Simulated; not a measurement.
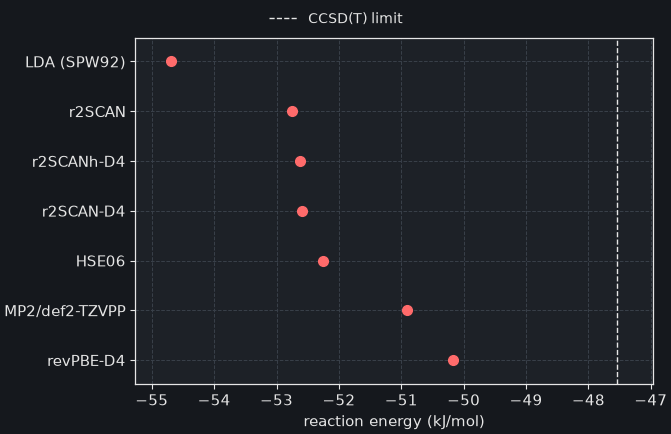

Electronic reaction energy of TiN₂H₄F₂ ([NH2][Ti]([NH2])([F])[F]) + BH₃SO (OBS) → TiNH₃OF₂ ([NH2][Ti]([OH])([F])[F]) + BNH₄S (NBS) (SMILES in brackets) at several levels (functionals in def2-TZVPP unless a basis is named), isolated molecules at PBE0-D4 triple-zeta geometries, minima by their frequencies, no zero-point or thermal terms. The line is frozen-core CCSD(T) at the basis limit (MP2 extrapolated from triple and quadruple zeta, plus CCSD(T) less MP2 in a smaller set). No dispersion term is added to r2SCAN and HSE06. The distance of MP2/def2-TZVPP to the limit includes basis error.

What range do the values span, the line included?

Answer. From −54.7 kJ/mol (LDA (SPW92)) to −47.5 kJ/mol (CCSD(T) limit).

Give the values.

Answer.
```csv
level,kJ/mol,less CCSD(T) limit
LDA (SPW92),−54.7,−7.1
r2SCAN,−52.8,−5.2
r2SCANh-D4,−52.6,−5.1
r2SCAN-D4,−52.6,−5.1
HSE06,−52.2,−4.7
MP2/def2-TZVPP,−50.9,−3.4
revPBE-D4,−50.2,−2.6
CCSD(T) limit,−47.5,0.0
```

Note: no scalar relativity up to krypton; outer-core shells are correlated without core-valence functions, which makes the correlated values less sure.
